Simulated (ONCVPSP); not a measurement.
**Pseudopotential generation, with input and output: Ho**

- system: holmium (Ho, Z = 67), core [Kr] 4d10, reference valence 4f11 5s2 5p6 6s2, valence charge 21.
- method: ONCV potential, revPBE, scalar-relativistic, made with ONCVPSP 4.0.1

The input:
```
# ATOM AND REFERENCE CONFIGURATION
# atsym  z   nc   nv     iexc    psfile
  Ho 67.00    9    4  -102130      upf
#
#   n    l    f
    1    0    2.00
    2    0    2.00
    2    1    6.00
    3    0    2.00
    3    1    6.00
    3    2   10.00
    4    0    2.00
    4    1    6.00
    4    2   10.00
    4    3   11.00
    5    0    2.00
    5    1    6.00
    6    0    2.00
#
# PSEUDOPOTENTIAL AND OPTIMIZATION
# lmax
    3
#
#   l,   rc,      ep,       ncon, nbas, qcut
    0    2.50    0.00    3    6    4.30
    1    1.55    0.00    3    6    6.30
    2    2.40    0.04    5    9    4.30
    3    1.15    0.00    4    9   17.60
#
# LOCAL POTENTIAL
# lloc, lpopt,  rc(5),   dvloc0
    4    5    0.90    0.00
#
# VANDERBILT-KLEINMAN-BYLANDER PROJECTORs
# l, nproj, debl
    0    3    3.10
    1    2    1.40
    2    2    2.70
    3    3    1.90
#
# MODEL CORE CHARGE
# icmod, fcfact, rcfact
    3    2.50    1.55
#
# LOG DERIVATIVE ANALYSIS
# epsh1, epsh2, depsh
   -3.00    5.00    0.02
#
# OUTPUT GRID
# rlmax, drl
    6.00    0.01
#
# TEST CONFIGURATIONS
# ncnf
    4
# nvcnf
#   n    l    f
    4
    4    3   11.00
    5    0    2.00
    5    1    6.00
    6    0    1.00
#
    4
    4    3   11.00
    5    0    2.00
    5    1    6.00
    6    0    0.00
#
    4
    4    3   10.00
    5    0    2.00
    5    1    6.00
    6    0    0.00
#
    5
    4    3   10.00
    5    0    2.00
    5    1    6.00
    6    0    2.00
    5    2    1.00
#
```

Hardware: 1 CPU thread, shared host.

Launched with:
```bash
oncvpsp.x < Ho.dat > Ho.out
```

The program's output (extracts):
```
ONCVPSP  (Optimized Norm-Conservinng Vanderbilt PSeudopotential)
scalar-relativistic version 4.0.1

#   n    l    f        energy (Ha)
    1    0    2.00    -2.0396792E+03
    2    0    2.00    -3.4116739E+02
    2    1    6.00    -3.0219844E+02
    3    0    2.00    -7.6199126E+01
    3    1    6.00    -6.4293758E+01
    3    2   10.00    -4.9206363E+01
    4    0    2.00    -1.5052142E+01
    4    1    6.00    -1.1135620E+01
    4    2   10.00    -5.8488160E+00
    4    3   11.00    -1.1457520E-01
    5    0    2.00    -1.8512340E+00
    5    1    6.00    -9.5044888E-01
    6    0    2.00    -1.3733637E-01

Reference configufation results
  iterations    43
  all-electron total energy (Ha)   -1.26166598D+04

Begin loop to  construct optimized pseudo wave functions
and semi-local pseudopoentials for all angular momenta

   Wellstate for l =  0  n =  8
     eigenvalue =   2.9627
     asymptotic potential =   3.4627
     half-point radius =  3.9634

Calculating optimized projector #   1

 for l=   0

    Fraction of norm inside rc  0.988424
    Optimizing pswf for qcut=   4.30 a_B^-1,  ecut=   9.23 Ha
    Residual kinetic energy error=  1.34D-06 Ha

    Energy error per electron        Cutoff
         Ha          eV             Ha
         0.01000     0.27211        3.41
         0.00100     0.02721        4.66
         0.00010     0.00272        5.59
         0.00001     0.00027        6.82

Calculating optimized projector #   2

 for l=   0

    Fraction of norm inside rc  0.112119
    Optimizing pswf for qcut=   4.30 a_B^-1,  ecut=   9.23 Ha
    Residual kinetic energy error=  1.11D-05 Ha

    Energy error per electron        Cutoff
         Ha          eV             Ha
         0.01000     0.27211        2.45
         0.00100     0.02721        3.65
         0.00010     0.00272        6.56
         0.00001     0.00027        9.69

Calculating optimized projector #   3

 for l=   0

    Fraction of norm inside rc  0.157540
    Optimizing pswf for qcut=   4.30 a_B^-1,  ecut=   9.23 Ha
    Residual kinetic energy error=  1.44D-03 Ha

    Energy error per electron        Cutoff
         Ha          eV             Ha
         0.01000     0.27211        7.66
         0.00100     0.02721        9.53
         0.00010     0.00272       25.59
         0.00001     0.00027       31.27

   Wellstate for l =  1  n =  6
     eigenvalue =   0.4496
     asymptotic potential =   0.9496
     half-point radius =  3.5972

Calculating optimized projector #   1

 for l=   1

    Fraction of norm inside rc  0.576949
    Optimizing pswf for qcut=   6.29 a_B^-1,  ecut=  19.77 Ha
    Residual kinetic energy error=  2.63D-04 Ha

    Energy error per electron        Cutoff
         Ha          eV             Ha
         0.01000     0.27211       11.46
         0.00100     0.02721       16.98
         0.00010     0.00272       37.51
         0.00001     0.00027       72.05

Calculating optimized projector #   2

 for l=   1

    Fraction of norm inside rc  0.106832
    Optimizing pswf for qcut=   6.29 a_B^-1,  ecut=  19.77 Ha
    Residual kinetic energy error=  1.68D-04 Ha

    Energy error per electron        Cutoff
         Ha          eV             Ha
         0.01000     0.27211        6.12
         0.00100     0.02721       16.20
         0.00010     0.00272       20.94
         0.00001     0.00027       47.56

WARNING wellstate: moderately localized bound state found for n= 5 l=  2
WARNING scattering state with energy  0.05000000
WARNING will be used for the first projector

   Wellstate for l =  2  n =  6
     eigenvalue =   0.0500
     asymptotic potential =   0.5500
     half-point radius = 26.4281

   Wellstate for l =  2  n =  8
     eigenvalue =   2.7500
     asymptotic potential =   3.2500
     half-point radius =  4.8372

Calculating optimized projector #   1

 for l=   2

    Fraction of norm inside rc  0.072555
    Optimizing pswf for qcut=   4.31 a_B^-1,  ecut=   9.27 Ha
    Residual kinetic energy error=  7.01D-05 Ha

    Energy error per electron        Cutoff
         Ha          eV             Ha
         0.01000     0.27211        4.05
         0.00100     0.02721        6.63
         0.00010     0.00272        9.03
         0.00001     0.00027       23.45

Calculating optimized projector #   2

 for l=   2

    Fraction of norm inside rc  0.144220
    Optimizing pswf for qcut=   4.31 a_B^-1,  ecut=   9.27 Ha
    Residual kinetic energy error=  5.34D-03 Ha

    Energy error per electron        Cutoff
         Ha          eV             Ha
         0.01000     0.27211        8.46
         0.00100     0.02721       11.51
         0.00010     0.00272       23.39
         0.00001     0.00027       55.51

   Wellstate for l =  3  n =  5
     eigenvalue =   1.7854
     asymptotic potential =   2.2854
     half-point radius =  2.4618

   Wellstate for l =  3  n =  6
     eigenvalue =   3.6854
     asymptotic potential =   4.1854
     half-point radius =  2.7001

Calculating optimized projector #   1

 for l=   3

    Fraction of norm inside rc  0.797370
    Optimizing pswf for qcut=  17.61 a_B^-1,  ecut= 155.14 Ha
    Residual kinetic energy error=  6.56D-05 Ha

    Energy error per electron        Cutoff
         Ha          eV             Ha
         0.01000     0.27211      104.52
         0.00100     0.02721      120.98
         0.00010     0.00272      140.38

Calculating optimized projector #   2

 for l=   3

    Fraction of norm inside rc  0.100752
    Optimizing pswf for qcut=  17.61 a_B^-1,  ecut= 155.14 Ha
    Residual kinetic energy error=  1.74D-07 Ha

    Energy error per electron        Cutoff
         Ha          eV             Ha
         0.01000     0.27211       97.03
         0.00100     0.02721      114.90
         0.00010     0.00272      128.60
         0.00001     0.00027      139.87

Calculating optimized projector #   3

 for l=   3

    Fraction of norm inside rc  0.071590
    Optimizing pswf for qcut=  17.61 a_B^-1,  ecut= 155.14 Ha
    Residual kinetic energy error=  3.33D-07 Ha

    Energy error per electron        Cutoff
         Ha          eV             Ha
         0.01000     0.27211       98.28
         0.00100     0.02721      116.98
         0.00010     0.00272      130.98
         0.00001     0.00027      142.27

Construct Vanderbilt / Kleinmman-Bylander projectors

B matrix Hermiticity error, ll=   0
   1   2    1.3779E-04
   1   3    5.7965E-04
   2   3   -1.3251E-04

  Orthonormal projector coefficients  2.0334E+01  2.8673E+00  3.3372E-01

B matrix Hermiticity error, ll=   1
   1   2    1.6691E-04

  Orthonormal projector coefficients  1.4419E+01  1.3877E+00

B matrix Hermiticity error, ll=   2
   1   2   -4.9825E-05

  Orthonormal projector coefficients  1.0580E+01  1.3321E+00

B matrix Hermiticity error, ll=   3
   1   2    5.3949E-04
   1   3   -7.9727E-04
   2   3    2.0180E-04

  Orthonormal projector coefficients -2.7655E+01 -1.2901E+01 -2.4859E+00

Model core correction analysis
  based on d2Exc/dn_idn_j

d2excae - all-electron derivatives

   -1.932981D-02   -1.222043D-02   -9.169434D-03   -1.202497D-03
   -1.222020D-02   -2.645209D-02   -2.289767D-02   -1.221903D-03
   -9.169229D-03   -2.289763D-02   -2.361141D-02   -2.395576D-03
   -1.202249D-03   -1.221406D-03   -2.394500D-03   -2.894945D-02

d2excps - pseudofunction derivatives with no core correction

   -3.862470D-02   -2.268232D-02   -1.142903D-02   -1.853114D-03
   -2.268247D-02   -2.429751D-02   -2.020523D-02   -1.284884D-03
   -1.142885D-02   -2.020490D-02   -2.446111D-02   -2.252190D-03
   -1.852890D-03   -1.284012D-03   -2.251108D-03   -2.895854D-02

rms 2nd derivative error    6.235856E-03

rmatch, rhocmatch    0.8039   22.3334

Teter function model core charge with specified parameters

d2excps - pseudofunction derivatives with core correction

   -2.915080D-02   -1.713027D-02   -9.646844D-03   -1.493168D-03
   -1.713028D-02   -1.944164D-02   -1.796050D-02   -1.010172D-03
   -9.646653D-03   -1.796020D-02   -2.293751D-02   -2.155740D-03
   -1.492925D-03   -1.009666D-03   -2.154658D-03   -2.893824D-02

rms 2nd derivative error    3.903933E-03

Pseudoatom total energy -168.848283

Diagnostic tests using Vanderbilt-Kleinman-Bylander pseudopotentials
  1 or more projectors used as specified by nproj input data

   l    rcore       rmatch      e in        delta e   norm test  slope test

   0   2.5049565   2.5810124  -1.8512340   0.0000026   1.0001384   1.0001243
   0   2.5049565   2.5810124  -0.1373364   0.0000040   1.0000396   0.9999779
   0   2.5049565   2.5810124   2.9626636   0.0000285   1.0002131   1.0002131

   1   1.5522502   1.5993799  -0.9504489   0.0000377   1.0001035   1.0002120
   1   1.5522502   1.5993799   0.4495511   0.0000397   1.0003611   1.0003611

   2   2.4022286   2.4751654   0.0500000   0.0000008   1.0000452   1.0000452
   2   2.4022286   2.4751654   2.7500000   0.0000445   1.0001715   1.0001715

   3   1.1509665   1.1859124  -0.1145752  -0.0000058   1.0003562   1.0003157
   3   1.1509665   1.1859124   1.7854248   0.0000274   1.0005974   1.0005974
   3   1.1509665   1.1859124   3.6854248   0.0001951   1.0005900   1.0005900

 Testing for bound ghosts
   n   l    E NL Schr. Eq   E Basis Diag.   E Cutoff

       0                       -3.361347     30.55  WARNING - GHOST(-)
   1   0       -1.851231       -1.851197     30.55
   2   0       -0.137332       -0.124572     30.55

   2   1       -0.950411       -0.949588     63.91

   3   2       -0.036579       -0.023931     76.74

   4   3       -0.114581       -0.109432    461.16

 Testing for highly-localized positive-energy ghosts
       l    <radius>/rc     E Basis Diag.   E Cutoff

       1        0.276713        2.536974     63.91  WARNING - GHOST(+)

       2        0.986129       10.308800     76.74  WARNING - GHOST(+)

Test configuration 0

   n   l     f        eae           eps        diff
   1   0  2.0000-2039.67923204
   2   0  2.0000 -341.16739311
   2   1  6.0000 -302.19843515
   3   0  2.0000  -76.19912583
   3   1  6.0000  -64.29375776
   3   2 10.0000  -49.20636302
   4   0  2.0000  -15.05214161
   4   1  6.0000  -11.13561974
   4   2 10.0000   -5.84881596
   4   3 11.0000   -0.11457520   -0.11458100   -5.80D-06
   5   0  2.0000   -1.85123403   -1.85123142    2.62D-06
   5   1  6.0000   -0.95044888   -0.95041119    3.77D-05
   6   0  2.0000   -0.13733637   -0.13733241    3.96D-06

    Total energies and differences
      AE_ref= -1.26166598D+04  AE_tst= -1.26166598D+04  dif=  0.00D+00
      PS_ref= -1.68848283D+02  PS_tst= -1.68848283D+02  dif=  2.96D-11
      PSP excitation error= -2.96D-11

Test configuration 1

   n   l     f        eae           eps        diff
   1   0  2.0000-2039.91797465
   2   0  2.0000 -341.40513951
   2   1  6.0000 -302.43631632
   3   0  2.0000  -76.43557019
   3   1  6.0000  -64.53022805
   3   2 10.0000  -49.44295301
   4   0  2.0000  -15.28907731
   4   1  6.0000  -11.37275153
   4   2 10.0000   -6.08622165
   4   3 11.0000   -0.35248242   -0.35301365   -5.31D-04
   5   0  2.0000   -2.09169972   -2.09101885    6.81D-04
   5   1  6.0000   -1.19047340   -1.19017359    3.00D-04
   6   0  1.0000   -0.32418969   -0.32410927    8.04D-05

    Total energies and differences
      AE_ref= -1.26166598D+04  AE_tst= -1.26164304D+04  dif=  2.29D-01
      PS_ref= -1.68848283D+02  PS_tst= -1.68619556D+02  dif=  2.29D-01
      PSP excitation error=  7.23D-04

Test configuration 2

   n   l     f        eae           eps        diff
   1   0  2.0000-2040.19996229
   2   0  2.0000 -341.68530392
   2   1  6.0000 -302.71667266
   3   0  2.0000  -76.71368685
   3   1  6.0000  -64.80838139
   3   2 10.0000  -49.72128936
   4   0  2.0000  -15.56793659
   4   1  6.0000  -11.65189308
   4   2 10.0000   -6.36574123
   4   3 11.0000   -0.63227427   -0.63400524   -1.73D-03
   5   0  2.0000   -2.37449646   -2.37302510    1.47D-03
   5   1  6.0000   -1.47106890   -1.47031848    7.50D-04

    Total energies and differences
      AE_ref= -1.26166598D+04  AE_tst= -1.26160009D+04  dif=  6.59D-01
      PS_ref= -1.68848283D+02  PS_tst= -1.68190184D+02  dif=  6.58D-01
      PSP excitation error=  8.55D-04

Test configuration 3

psatom: WARNING lschvkbb convergence error n,l,iter=   4   3   3
ea(ii),et,emin,emax -1.145810E-01 -1.260391E-01 -1.260391E-01 -1.260391E-01
run_config: WARNING for fully non-local PS atom, stg. 1
 WARNING no output for configuration 4

Test configuration 4

   n   l     f        eae           eps        diff
   1   0  2.0000-2039.92198847
   2   0  2.0000 -341.42837464
   2   1  6.0000 -302.45675872
   3   0  2.0000  -76.48799869
   3   1  6.0000  -64.58211751
   3   2 10.0000  -49.49202572
   4   0  2.0000  -15.32974979
   4   1  6.0000  -11.40802071
   4   2 10.0000   -6.11283045
   4   3 10.0000   -0.34328866   -0.34341001   -1.21D-04
   5   0  2.0000   -1.99949637   -2.02350647   -2.40D-02
   5   1  6.0000   -1.07059374   -1.06900127    1.59D-03
   6   0  2.0000   -0.15775318   -0.15886981   -1.12D-03
   5   2  1.0000   -0.07916821   -0.07707912    2.09D-03

    Total energies and differences
      AE_ref= -1.26166598D+04  AE_tst= -1.26164886D+04  dif=  1.71D-01
      PS_ref= -1.68848283D+02  PS_tst= -1.68678704D+02  dif=  1.70D-01
      PSP excitation error=  1.62D-03
```

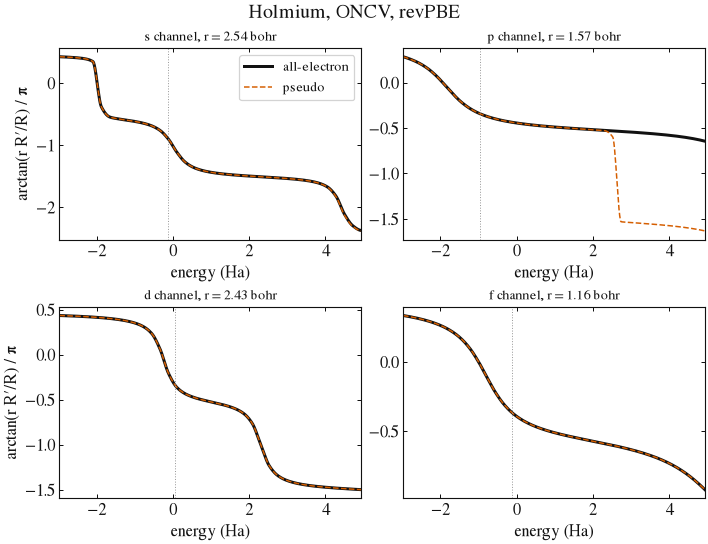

Unwrapped phase arctan(r R′/R) in units of π against energy, all-electron (solid) and pseudo (dashed); the pseudo phase is matched to the all-electron one at the reference energy. Here R(r) is the radial function. A near-vertical step is a level narrower than the spacing of the points behind the curves. The dotted line marks the reference energy of the channel.

- Ghost states: Going away from the reference energies, the phases part by more than π/2 in: p at about 2.6 Ha (above its reference energy, pseudo phase lower, at the flagged ghost). Such a step is either a state that only one of the two atoms has or an ordinary level shifted in energy. The separate test gives: GHOST(-) flagged for s at -91.5 eV; GHOST(+) flagged for p at 69.0 eV, d at 280.5 eV. The bound ghosts lie below the range of the plot.
- Range over which the phases agree within 0.05 rad: s: over the whole range drawn; p: up to about 2.5 Ha; d: over the whole range drawn; f: over the whole range drawn.
- First channel to depart above its reference energy: the p channel: its phase error passes 0.05 rad 3.4 Ha above its reference energy, while s stays within 0.05 rad to the top of the range.

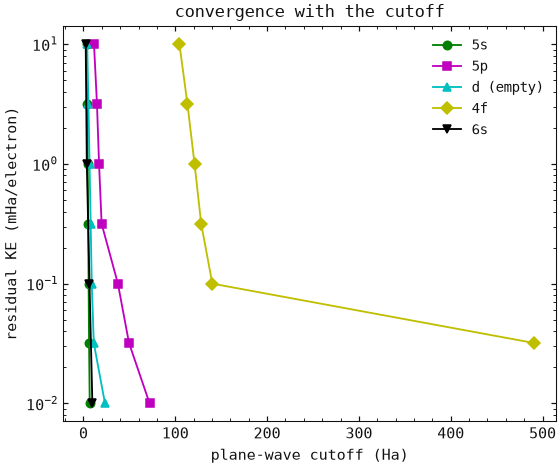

Residual kinetic energy of the pseudo-waves (the first of each channel, and further valence shells) beyond the plane-wave cutoff, as the generator prints it.

- Cutoffs for 1 mHa per electron: 4f: 121 Ha; 5p: 17 Ha; d (empty): 6.6 Ha; 5s: 4.7 Ha; 6s: 3.6 Ha.
- Cutoffs for the occupied states: 121 Ha for 1 mHa and 140 Ha for 0.1 mHa per electron. The first is set by 4f.
- Hardest wave at 1 mHa per electron: 4f, with rc = 1.15 bohr and qcut = 17.6 1/bohr. The optimisation minimises, but can't always remove, the kinetic energy above qcut²/2 = 154.9 Ha, and a larger rc would as a rule soften the wave at some cost in transferability. The potential isn't sound: its ghost test gives GHOST(-) flagged for s at -91.5 eV; GHOST(+) flagged for p at 69.0 eV, d at 280.5 eV.

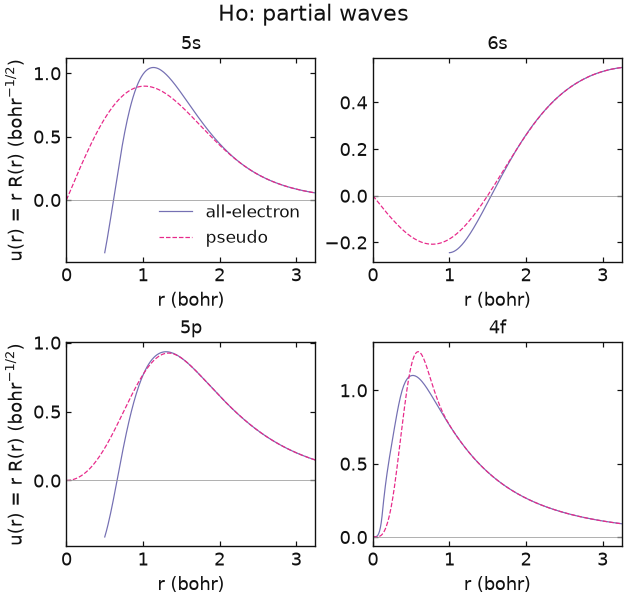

Partial waves u(r) = r R(r), all-electron (solid) and pseudo (dashed). The innermost oscillations of some all-electron curves aren't drawn. Reference configuration 4f11 5s2 5p6 6s2.

- Matching radii: 5s at 2.50 bohr; 6s at 2.50 bohr; 5p at 1.55 bohr; 4f at 1.15 bohr. The curves merge smoothly, so the plot gives these only roughly.
- Nodes of the pseudo-waves: 5s has no node; 6s has a node at about 1.5 bohr; 5p has no node; 4f has no node. A node in 6s is expected, since a lower shell of the same l is also in the valence and the two must stay orthogonal.

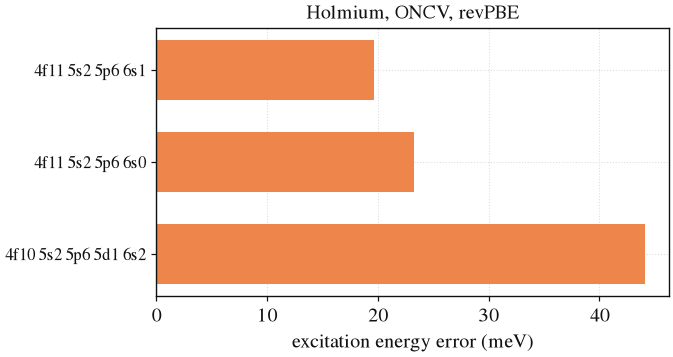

Errors, all-electron minus pseudo, of the energies of valence configurations relative to the unpolarised reference 4f11 5s2 5p6 6s2. Not all tests gave a result: 1 of 4 tests not solved.

- Worst configuration: 4f10 5s2 5p6 5d1 6s2 (neutral): the error is +44 meV on an all-electron energy of +4.66 eV relative to the reference, or 0.95 %.
- Errors in meV: 4f11 5s2 5p6 6s1: +20; 4f11 5s2 5p6 6s0: +23; 4f10 5s2 5p6 5d1 6s2: +44.

Summary:

- outcome: generated, with a ghost state
- cutoffs needed: 121 Ha and 140 Ha (the cutoffs at which the residual kinetic energy of the hardest occupied pseudo-wave falls to 1 and 0.1 mHa per electron)
- ghost test: GHOST(-) flagged for s at -91.5 eV; GHOST(+) flagged for p at 69.0 eV, d at 280.5 eV
- configuration tests: 1 of 4 tests not solved
- rms error of d²Exc/dni dnj: 6.24 mHa without and 3.90 mHa with the model core
- largest excitation error among the tests solved: +44 meV (all-electron minus pseudo) for 4f10 5s2 5p6 5d1 6s2
- clearest signs, in the scattering phases, of states that the all-electron atom lacks: p near 2.5 Ha
- range over which the phases arctan(r R′/R) at the test radius agree within 0.05 rad (a looser test near the poles than one of phase shifts): s: over the whole range computed; p: up to about 2.5 Ha; d: over the whole range computed; f: over the whole range computed
- wall time: 9.4 s

Remarks:

The potential has a bound ghost state, so it can't be used as it stands. Warnings of the program, in the generation or the tests: wellstate: moderately localized bound state found for n= 5 l= 2; psatom: WARNING lschvkbb convergence error n,l,iter= 4 3 3.
